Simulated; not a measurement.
## C3H8SSi: nudged elastic band

The run: nudged elastic band of C3H8SSi, SMILES C[SiH2]C(C)=S. Method and program: RKS PBE0/def2-SVP.

One setting was made poor on purpose. It belongs to a series of runs on one base structure; here: band between the two ends.

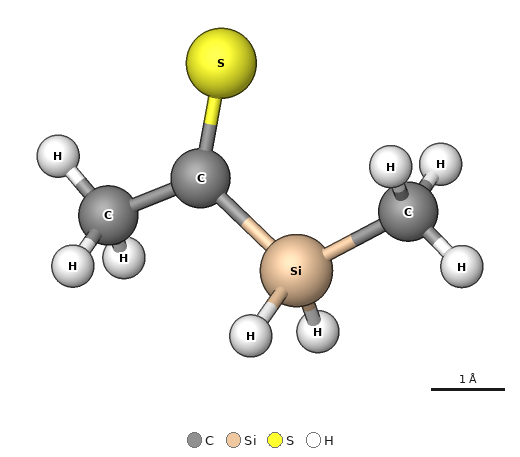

Fig. 1: The input geometry (ball-and-stick view, seen at a tilt). Bond lengths as drawn: C–C 1.50 Å, C–H 1.10 Å, C–S 1.63 Å, C–Si 1.87 to 1.91 Å and H–Si 1.50 Å.

## Input
```yaml
crystal:
  periodic: [false, false, false]
  atoms:
    - { symbol: C, position_ang: [-0.930727, 1.417703, 1.49263] }
    - { symbol: Si, position_ang: [-0.629313, 0.59803, -0.158742] }
    - { symbol: C, position_ang: [0.731887, -0.737718, -0.063686] }
    - { symbol: C, position_ang: [1.046498, -1.507471, -1.306862] }
    - { symbol: S, position_ang: [1.505907, -0.993915, 1.3473] }
    - { symbol: H, position_ang: [-1.24803, 0.673886, 2.238564] }
    - { symbol: H, position_ang: [-0.007476, 1.888619, 1.861352] }
    - { symbol: H, position_ang: [-1.712596, 2.187927, 1.405369] }
    - { symbol: H, position_ang: [-1.869391, -0.06622, -0.679517] }
    - { symbol: H, position_ang: [-0.198529, 1.591204, -1.19714] }
    - { symbol: H, position_ang: [0.143238, -2.033106, -1.665135] }
    - { symbol: H, position_ang: [1.852013, -2.236932, -1.14062] }
    - { symbol: H, position_ang: [1.33712, -0.816706, -2.118613] }
basis:
  gaussian: { orbitals: def2-SVP }
hamiltonian:
  xc: pbe0
neb:
  order_check: false
  images: 7
  f_tol: 0.2
  max_iterations: 60
  initial_path: idpp
  final_atoms:
    - { symbol: C, position_ang: [-0.93400728, 1.41039108, 1.49720092] }
    - { symbol: Si, position_ang: [-0.7115032, 0.50781109, -0.12278965] }
    - { symbol: C, position_ang: [0.79870898, -0.66028773, -0.09670666] }
    - { symbol: C, position_ang: [1.08246579, -1.46688037, -1.32342569] }
    - { symbol: S, position_ang: [1.72539995, -0.74134356, 1.24150117] }
    - { symbol: H, position_ang: [-1.07772371, 0.69408525, 2.3197396] }
    - { symbol: H, position_ang: [-0.04138167, 2.01042019, 1.72820671] }
    - { symbol: H, position_ang: [-1.80852659, 2.07774657, 1.45126813] }
    - { symbol: H, position_ang: [-1.91179949, -0.32665894, -0.45875543] }
    - { symbol: H, position_ang: [-0.51064937, 1.46190401, -1.26266979] }
    - { symbol: H, position_ang: [1.21717836, -0.80038857, -2.1940154] }
    - { symbol: H, position_ang: [0.2153786, -2.10766421, -1.56424136] }
    - { symbol: H, position_ang: [1.97706063, -2.0938338, -1.20041256] }
```

Run as:
```bash
dft run input.yaml --threads 2 --pin off --max-ram 3072MiB --backend cpu --events-out ev --progress --plain --runs-dir out
```

## What the program printed
```
Engine: dft, x86_64-unknown-linux-gnu
Functional definition: PBE0
  parameter a = 0.25
  parameter kappa = 0.804
  parameter beta = 0.06672455060314922
  exchange = (1 - a)*pbe_x(kappa = kappa, mu = beta*pi^2/3) + a*exact_x
  correlation = pbe_c(beta = beta)
1282 factors; integrals over basis functions are off by at most 2.9e-4 eV
mean field evaluation 1: about -21927.3224 eV, gradient 5.5e1 eV
mean field evaluation 2: about -21921.0334 eV, gradient 7.1e1 eV
mean field evaluation 4: about -21934.8397 eV, gradient 3.7e0 eV
mean field evaluation 8: about -21934.8937 eV, gradient 2.1e-1 eV
mean field evaluation 16: about -21934.8938 eV, gradient 7.9e-5 eV
mean field -21934.89377327 eV, -806.0924781625 hartree, gradient 7.9e-5 eV, S^2 0.000000; 0 other end points of the search recorded, 0 dependent functions left out
the calculation of the forces begins
reference -21934.89380187 eV, -806.0924792138 hartree; 28, 28 occupied and 90, 90 virtual orbitals, 1282 factors
1282 factors; integrals over basis functions are off by at most 6.3e-4 eV
mean field evaluation 32: about -21934.8938 eV, gradient 7.8e-5 eV
mean field -21934.89378386 eV, -806.0924785519 hartree, gradient 7.8e-5 eV, S^2 0.000000; 0 other end points of the search recorded, 0 dependent functions left out
[... from here on the field's lines of each further geometry are left out, up to the last ...]
NEB iter   1: max|band force component| = 4.549e-1 eV/Å  barrier→ = 0.0848 eV  barrier← = 0.0848 eV  CI = image 4  Δτ_max = 0.0539 Å  (241 SCF iters)
NEB iter   2: max|band force component| = 2.856e-1 eV/Å  barrier→ = 0.0505 eV  barrier← = 0.0505 eV  CI = image 4  Δτ_max = 0.0313 Å  (196 SCF iters)
the calculation of the forces begins
reference -21934.88804080 eV, -806.0922674982 hartree; 28, 28 occupied and 90, 90 virtual orbitals, 1282 factors
1282 factors; integrals over basis functions are off by at most 4.2e-4 eV
mean field evaluation 320: about -21927.2824 eV, gradient 5.5e1 eV
mean field -21934.84569746 eV, -806.0907114091 hartree, gradient 1.2e-5 eV, S^2 0.000000; 1 other end points of the search recorded, 0 dependent functions left out
the calculation of the forces begins
reference -21934.84572643 eV, -806.0907124738 hartree; 28, 28 occupied and 90, 90 virtual orbitals, 1282 factors
NEB iter   3: max|band force component| = 1.098e-1 eV/Å  barrier→ = 0.0481 eV  barrier← = 0.0481 eV  CI = image 4  Δτ_max = 0.0000 Å  (387 SCF iters)
```

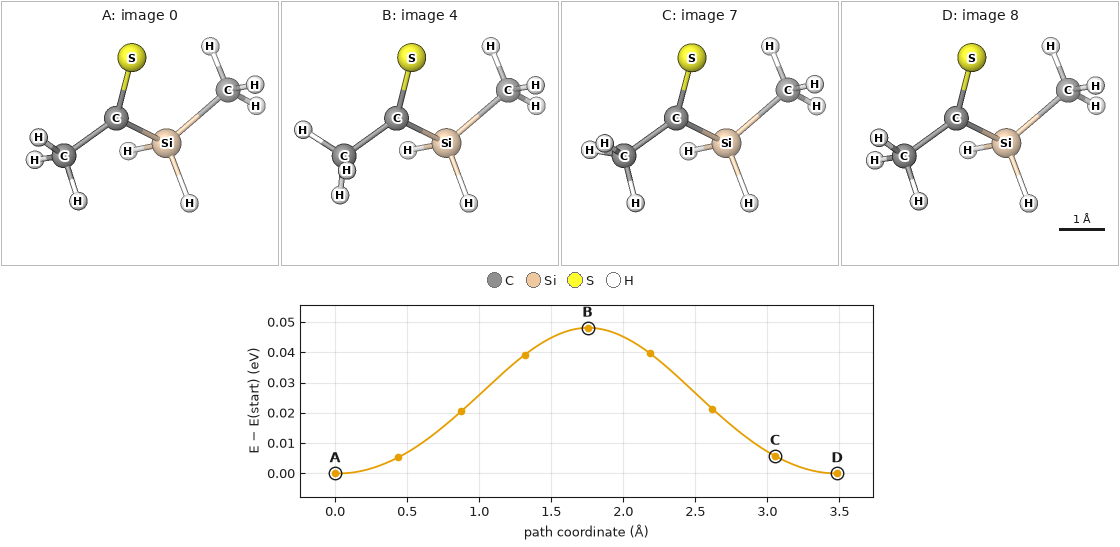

Fig. 2: Images of the last band (counted from 0; ball-and-stick, seen at a tilt) above the energy along the path; the line is a cubic interpolation that uses the forces. The highest image is number 4, 0.048 eV above the start and 0.048 eV above the end (the climbing image); start and end have the same energy. The path is 3.49 Å long. The band converged in 3 iterations.

```
Total energy: -21934.84572643 eV, -806.0907124738 hartree
Atom 0 at    -0.997858     1.316759     1.552062 Å, force    -0.008774     0.005149    -0.003958 eV/Å
Atom 1 at    -0.762129     0.460050    -0.090206 Å, force     0.005461    -0.000769     0.009111 eV/Å
Atom 2 at     0.829487    -0.586978    -0.139998 Å, force     0.015416     0.024507     0.073032 eV/Å
Atom 3 at     1.134418    -1.357166    -1.390932 Å, force    -0.004333    -0.015875    -0.038930 eV/Å
Atom 4 at     1.815196    -0.619537     1.159656 Å, force    -0.026866    -0.001262    -0.036004 eV/Å
Atom 5 at    -1.059201     0.578288     2.365056 Å, force     0.001310    -0.000802     0.001784 eV/Å
Atom 6 at    -0.145979     1.979304     1.764637 Å, force     0.002287     0.001380     0.002654 eV/Å
Atom 7 at    -1.921537     1.916117     1.547211 Å, force     0.004038    -0.000799     0.002998 eV/Å
Atom 8 at    -1.903546    -0.461492    -0.403557 Å, force     0.002649    -0.001691    -0.006345 eV/Å
Atom 9 at    -0.672376     1.442506    -1.220343 Å, force    -0.000695    -0.005973    -0.004714 eV/Å
Atom 10 at     0.366893    -1.231334    -2.170517 Å, force     0.010977    -0.004336     0.004484 eV/Å
Atom 11 at     1.229475    -2.430091    -1.158710 Å, force    -0.006170    -0.008563     0.001852 eV/Å
Atom 12 at     2.107756    -1.041126    -1.799460 Å, force     0.004700     0.009034    -0.005964 eV/Å
Dipole moment:    -0.187061     0.007816    -0.234886 e Å
this run last wrote the band of iteration 3 to [file]
```

## The last band as extended XYZ (Å, eV, eV/Å)
```
13
Properties=species:S:1:pos:R:3:forces:R:3 image=0 energy=-21934.89377
C    -0.9307    1.4177    1.4926    0.0032  -0.0047  -0.0020
Si   -0.6293    0.5980   -0.1587   -0.0041   0.0034   0.0017
C     0.7319   -0.7377   -0.0637    0.0069  -0.0022  -0.0008
C     1.0465   -1.5075   -1.3069   -0.0061   0.0026  -0.0032
S     1.5059   -0.9939    1.3473   -0.0057   0.0010  -0.0089
H    -1.2480    0.6739    2.2386    0.0009   0.0027  -0.0024
H    -0.0075    1.8886    1.8614   -0.0031  -0.0010  -0.0011
H    -1.7126    2.1879    1.4054    0.0004  -0.0001   0.0001
H    -1.8694   -0.0662   -0.6795    0.0027   0.0007   0.0020
H    -0.1985    1.5912   -1.1971    0.0002  -0.0026   0.0029
H     0.1432   -2.0331   -1.6651    0.0108   0.0063   0.0037
H     1.8520   -2.2369   -1.1406   -0.0028   0.0023  -0.0021
H     1.3371   -0.8167   -2.1186   -0.0034  -0.0085   0.0101
13
Properties=species:S:1:pos:R:3:forces:R:3 image=1 energy=-21934.88851
C    -0.9438    1.3975    1.5037    0.0003   0.0050  -0.0029
Si   -0.6673    0.5630   -0.1442    0.0155   0.0197  -0.0016
C     0.7524   -0.7117   -0.0775   -0.0424  -0.0445   0.0396
C     1.0691   -1.4774   -1.3224    0.0287   0.0244  -0.0162
S     1.5654   -0.9334    1.3176   -0.0035   0.0049  -0.0078
H    -1.1843    0.6516    2.2756    0.0009   0.0000  -0.0011
H    -0.0351    1.9287    1.8230    0.0015   0.0016   0.0026
H    -1.7727    2.1192    1.4377    0.0027   0.0005  -0.0003
H    -1.8935   -0.1692   -0.6021    0.0040  -0.0057  -0.0009
H    -0.3262    1.5550   -1.2161   -0.0019   0.0018  -0.0030
H     0.1499   -1.8315   -1.8191    0.0046  -0.0168   0.0090
H     1.7405   -2.3236   -1.1185    0.0016   0.0003  -0.0033
H     1.5662   -0.8029   -2.0429   -0.0120   0.0086  -0.0141
13
Properties=species:S:1:pos:R:3:forces:R:3 image=2 energy=-21934.87324
C    -0.9606    1.3744    1.5184   -0.0014   0.0084  -0.0047
Si   -0.7024    0.5302   -0.1274    0.0219   0.0290  -0.0021
C     0.7753   -0.6761   -0.0961   -0.0485  -0.0653   0.0655
C     1.0889   -1.4418   -1.3438    0.0322   0.0247  -0.0220
S     1.6396   -0.8532    1.2750   -0.0128   0.0056  -0.0173
H    -1.1313    0.6284    2.3087    0.0021  -0.0003  -0.0024
H    -0.0705    1.9581    1.7954    0.0028   0.0034   0.0043
H    -1.8291    2.0498    1.4750    0.0050   0.0012   0.0000
H    -1.9057   -0.2699   -0.5290    0.0067  -0.0069  -0.0035
H    -0.4508    1.5202   -1.2258   -0.0030   0.0009  -0.0043
H     0.1920   -1.6248   -1.9575    0.0032  -0.0254   0.0112
H     1.5962   -2.3905   -1.1162    0.0081   0.0002  -0.0014
H     1.7789   -0.8397   -1.9619   -0.0162   0.0244  -0.0233
13
Properties=species:S:1:pos:R:3:forces:R:3 image=3 energy=-21934.85466
C    -0.9790    1.3475    1.5355   -0.0052   0.0087  -0.0056
Si   -0.7341    0.4971   -0.1089    0.0151   0.0153   0.0026
C     0.8005   -0.6340   -0.1174   -0.0138  -0.0246   0.0759
C     1.1097   -1.4010   -1.3681    0.0058  -0.0002  -0.0305
S     1.7264   -0.7466    1.2208   -0.0257  -0.0021  -0.0297
H    -1.0909    0.6039    2.3384    0.0022  -0.0006  -0.0017
H    -0.1080    1.9738    1.7779    0.0029   0.0035   0.0042
H    -1.8782    1.9826    1.5128    0.0051   0.0012   0.0017
H    -1.9082   -0.3665   -0.4632    0.0047  -0.0032  -0.0055
H    -0.5664    1.4841   -1.2261   -0.0013  -0.0026  -0.0044
H     0.2652   -1.4229   -2.0747    0.0034  -0.0186   0.0096
H     1.4217   -2.4292   -1.1306    0.0123  -0.0027   0.0012
H     1.9619   -0.9234   -1.8814   -0.0056   0.0259  -0.0177
13
Properties=species:S:1:pos:R:3:forces:R:3 image=5 energy=-21934.85416
C    -1.0152    1.2839    1.5664   -0.0114   0.0013  -0.0017
Si   -0.7845    0.4205   -0.0732   -0.0085  -0.0241   0.0212
C     0.8590   -0.5411   -0.1606    0.0525   0.0783   0.0259
C     1.1618   -1.3148   -1.4090   -0.0106  -0.0273  -0.0166
S     1.8956   -0.4836    1.0974   -0.0255  -0.0026  -0.0276
H    -1.0281    0.5526    2.3880    0.0003  -0.0012   0.0045
H    -0.1852    1.9816    1.7518    0.0015  -0.0016  -0.0004
H    -1.9615    1.8467    1.5779    0.0024  -0.0027   0.0040
H    -1.8891   -0.5565   -0.3479   -0.0030   0.0006  -0.0048
H    -0.7715    1.3952   -1.2133    0.0045  -0.0082  -0.0040
H     0.4950   -1.0528   -2.2456    0.0196   0.0071  -0.0026
H     1.0339   -2.3915   -1.2045   -0.0298  -0.0131  -0.0026
H     2.2103   -1.1749   -1.7125    0.0082  -0.0065   0.0046
13
Properties=species:S:1:pos:R:3:forces:R:3 image=6 energy=-21934.87249
C    -1.0298    1.2520    1.5781   -0.0099  -0.0008   0.0002
Si   -0.8024    0.3789   -0.0570   -0.0177  -0.0365   0.0294
C     0.8867   -0.4986   -0.1790    0.0661   0.1122  -0.0215
C     1.1897   -1.2753   -1.4227   -0.0162  -0.0533   0.0168
S     1.9578   -0.3574    1.0421   -0.0196  -0.0068  -0.0068
H    -0.9875    0.5321    2.4086    0.0002  -0.0014   0.0046
H    -0.2282    1.9893    1.7327    0.0008  -0.0024  -0.0012
H    -2.0004    1.7710    1.6080    0.0016  -0.0036   0.0030
H    -1.8645   -0.6548   -0.2876   -0.0072   0.0016  -0.0037
H    -0.8712    1.3387   -1.2075    0.0095  -0.0075  -0.0035
H     0.6531   -0.8826   -2.3016    0.0267   0.0098  -0.0066
H     0.8463   -2.3154   -1.2792   -0.0374  -0.0073  -0.0121
H     2.2709   -1.3127   -1.6200    0.0031  -0.0040   0.0015
13
Properties=species:S:1:pos:R:3:forces:R:3 image=7 energy=-21934.88801
C    -1.0411    1.2238    1.5887   -0.0060  -0.0004   0.0003
Si   -0.8181    0.3355   -0.0389   -0.0142  -0.0301   0.0231
C     0.9094   -0.4609   -0.1954    0.0442   0.0923  -0.0291
C     1.2140   -1.2395   -1.4353   -0.0202  -0.0526   0.0233
S     1.9999   -0.2534    0.9978   -0.0095  -0.0082   0.0053
H    -0.9328    0.5218    2.4287    0.0004  -0.0011   0.0021
H    -0.2769    2.0063    1.7057    0.0003  -0.0011  -0.0005
H    -2.0374    1.6893    1.6421    0.0009  -0.0020   0.0016
H    -1.8320   -0.7552   -0.2179   -0.0074   0.0017  -0.0021
H    -0.9734    1.2701   -1.2016    0.0089  -0.0037  -0.0020
H     0.8392   -0.7235   -2.3354    0.0224   0.0055  -0.0033
H     0.6798   -2.2059   -1.3910   -0.0194  -0.0016  -0.0142
H     2.2899   -1.4432   -1.5327   -0.0004   0.0014  -0.0046
13
Properties=species:S:1:pos:R:3:forces:R:3 image=8 energy=-21934.89378
C    -1.0355    1.2669    1.5577    0.0017   0.0004   0.0034
Si   -0.7689    0.4250   -0.0881   -0.0017  -0.0012  -0.0004
C     0.8644   -0.5629   -0.1372    0.0102   0.0044   0.0103
C     1.1947   -1.3095   -1.3900   -0.0061  -0.0047  -0.0090
S     1.8408   -0.5614    1.1677   -0.0089  -0.0014  -0.0121
H    -1.0677    0.5242    2.3687   -0.0001   0.0023  -0.0033
H    -0.2093    1.9609    1.7723   -0.0027  -0.0023  -0.0010
H    -1.9813    1.8306    1.5552    0.0010  -0.0005   0.0001
H    -1.8775   -0.5351   -0.4026    0.0006   0.0014   0.0002
H    -0.7180    1.4162   -1.2128    0.0000  -0.0016   0.0013
H     1.2221   -0.6165   -2.2497    0.0004  -0.0050   0.0082
H     0.3982   -2.0409   -1.6161    0.0077   0.0071   0.0027
H     2.1586   -1.8321   -1.3102   -0.0020   0.0010  -0.0004
```

## Summary

| quantity | value |
| --- | --- |
| outcome | converged |
| barrier, forward | 0.048 eV |
| barrier, backward | 0.048 eV |
| hardware | 2 threads of Intel Xeon (Sapphire Rapids), 16 GiB of memory available, shared host |
| wall time | 69 s (CPU time 2.2 min) |
| peak memory | 0.3 GiB |

## Remarks

A deliberately poor setting: loose force. The order of the saddle point was not checked.
